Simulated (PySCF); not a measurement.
**Run report: SnH2, frequency calculation**

System: SnH2.
Method: RKS PBE0-D4/def2-TZVP, density fitting (PySCF 2.14.0).

The geometry comes from this level: PBE0-D4/def2-TZVP.

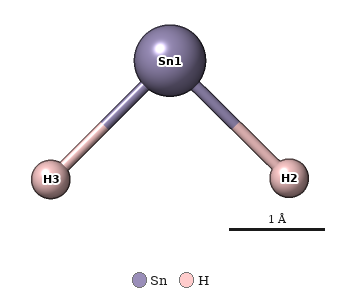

**Figure 1.** The input geometry (ball-and-stick view, seen on its broad side; atoms are numbered from 1 in the order of the input). Sticks mark near contacts. Bond lengths as drawn: H–Sn 1.77 Å.

### The input
```python
import json, numpy as np
from pyscf import gto, scf, dft, mp, cc
EV, BOHR = 27.211386245988, 0.529177210903
mol = gto.M(atom="""
Sn -1.327835 0.465875 1.639103
H -2.548979 0.628147 0.365636
H -0.776457 2.122949 1.340901
""", basis="def2-tzvp", ecp={"Sn": "def2-svp"}, charge=0, spin=0, max_memory=7225, verbose=0)
def mean_field(mol, dm=None):
    mf = dft.RKS(mol, xc="pbe0").density_fit()
    mf.conv_tol = 1e-9; mf.grids.level = 4
    mf.kernel(dm0=dm)
    if not mf.converged: mf = mf.newton().run(mf.mo_coeff, mf.mo_occ)
    assert mf.converged
    return mf
def d4(mol):
    from pyscf.dispersion.dftd4 import DFTD4Dispersion
    real = gto.M(atom=[(mol.atom_pure_symbol(i), mol.atom_coord(i)) for i in range(3)], unit='B', charge=mol.charge, spin=None, basis='def2-svp', verbose=0)
    r = DFTD4Dispersion(real, xc="pbe0", atm=True).get_dispersion(grad=True); return r["energy"], r["gradient"]
def energy_and_gradient(mol, dm=None):
    mf = mean_field(mol, dm); e, g = d4(mol)
    return mf, (mf.e_tot + e) * EV, (mf.nuc_grad_method().kernel()[:3] + g) * EV / BOHR
out = {}
from pyscf.hessian import thermo
mf = mean_field(mol); n = mol.natm; h = mf.Hessian().kernel(); x0 = mol.atom_coords()
for i in range(n):
    for a in range(3):
        g = []
        for s in (1, -1):
            x = x0.copy(); x[i, a] += s * 0.005; g.append(d4(mol.set_geom_(x, unit='B', inplace=False))[1])
        h[i, :, a, :] += (g[0] - g[1]) / 0.01
for i in range(n): h[i, i] -= h[i].sum(0)  # translational sum rule: the analytic Hessian lacks the grid's response
w = thermo.harmonic_analysis(mol, h, imaginary_freq=False)['freq_wavenumber']; r = w[w > 0] * 1.239842e-4; T = [298.15, 498.15, 698.15, 898.15]
print("Vibrations: " + " ".join(f"{a:.2f}" for a in w) + f" cm⁻¹, zero-point energy {r.sum() / 2:.6f} eV")
A = [r.sum() / 2 + 8.617333e-5 * t * np.log(1 - np.exp(-r / 8.617333e-5 / t)).sum() for t in T]
out.update(energy=(mf.e_tot + d4(mol)[0]) * EV, converged=True, hessian=(h.transpose(0, 2, 1, 3).reshape(3 * n, -1) * EV / BOHR**2).round(5).tolist(), temperatures=T, free_energy=A)
out['s2'] = mf.spin_square()[0]; out['nelec'] = mol.nelec
print(f"Total energy {out['energy']:.6f} eV, <S^2> {out['s2']:.4f}")
json.dump(out, open("out.json", "w"), default=float)
```

Launch command:
```bash
OMP_NUM_THREADS=4 python run.py
```

### What the program printed
```
Vibrations: 790.18 1734.72 1737.50 cm⁻¹, zero-point energy 0.264235 eV
Total energy -5862.937972 eV, <S^2> 0.0000
```

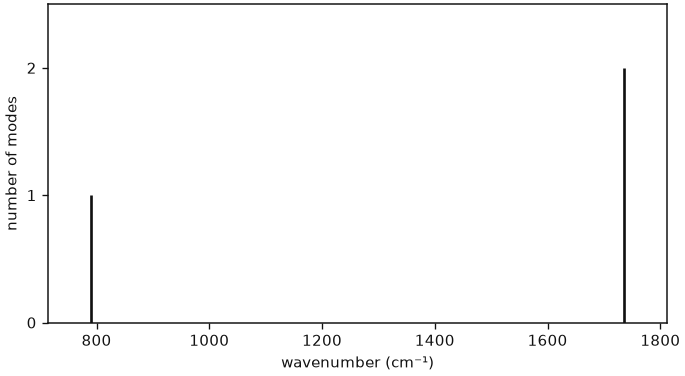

**Figure 2.** Harmonic vibrational wavenumbers from the force constants; neighbouring modes closer than 4 cm⁻¹ are counted in one stick. 3 modes from 790 to 1737 cm⁻¹, none imaginary.

### Summary

```tsv
quantity	value
outcome	converged
total energy	−5862.9380 eV
hardware	4 threads of AMD EPYC, 23 GiB of memory available, shared host
wall time	4.4 s (CPU time 15 s)
peak memory	0.84 GiB
```
